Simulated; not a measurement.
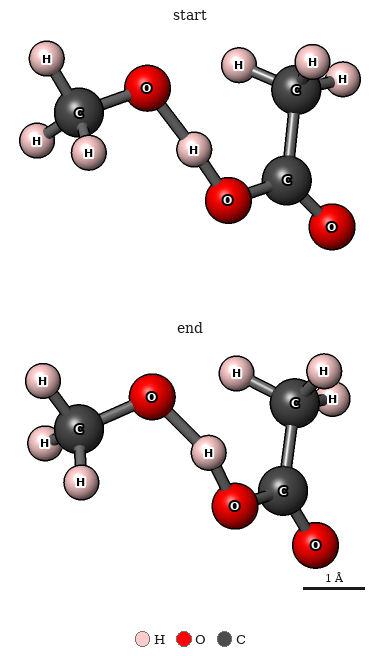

The structure of C₃H₇O₃ (multiplicity 2) before (top) and after (bottom) a constrained relaxation, at one scale.

Style: ball-and-stick. Shown at a tilt.

The reaction that was planned forms H1–O6 and breaks H1–O2 (atoms numbered from 1 in input order).

Theory: UKS PBE0-D4/def2-SVP. (held fixed: the distance between atoms 1 (H) and 6 (O), the distance between atoms 1 (H) and 2 (O), counting from 1; force threshold 0.04 eV/Å; at most 150 steps)

Question: What changed between the two?

Answer: An H atom moves most after the best rigid fit: 0.48 Å. By element the largest moves are H 0.48 Å, O 0.35 Å, C 0.11 Å. Among the contacts that change: C–O 1.297 → 1.329 Å, C–C 1.531 → 1.511 Å, C–O 1.345 → 1.363 Å, C–H 1.087 → 1.100 Å. Bond angles that change, for instance: O–C–O 125.1° → 120.0°, C–C–O 119.9° → 123.5°, C–C–H 109.0° → 111.0°. Over 11 geometry steps the energy falls by 0.148 eV. Largest force component left free by the constraints: 1.8 eV/Å at the start, 0.038 eV/Å at the end. The run took roughly 2.1 core-minutes on a shared host.

Hardware: 2 threads of AMD EPYC 7R13. The machine was shared with other jobs. The program was a development build.
